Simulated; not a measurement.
# Which axis? Three views of Ti₂CN

Ti₂CN in the tetragonal space group P4/nmm, a = 2.980 Å and c = 8.438 Å. The picture shows the structure after relaxing cell and atoms with LDA.

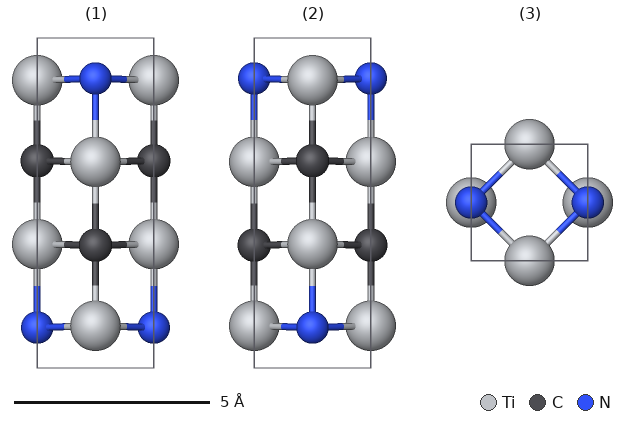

## Exercises

1. Which panel looks down c?

## Answers

1. Panel (3). Down c the outline of a tetragonal cell is a square, 2.98 Å on a side. The other two show rectangles of 2.98 by 8.44 Å.

Atoms that lie behind one another merge in such a view: the 16 balls drawn show at 12 places down a, 12 places down b and 4 places down c.

The structure was constructed for the calculation and doesn't come from an experiment.

Measured cost: 9.4 s on 8 threads of Arm Neoverse V2, shared host (cell relaxation, LDA, Ti2CN, 8 atoms, k-mesh 10×10×4, cutoff 420 eV).
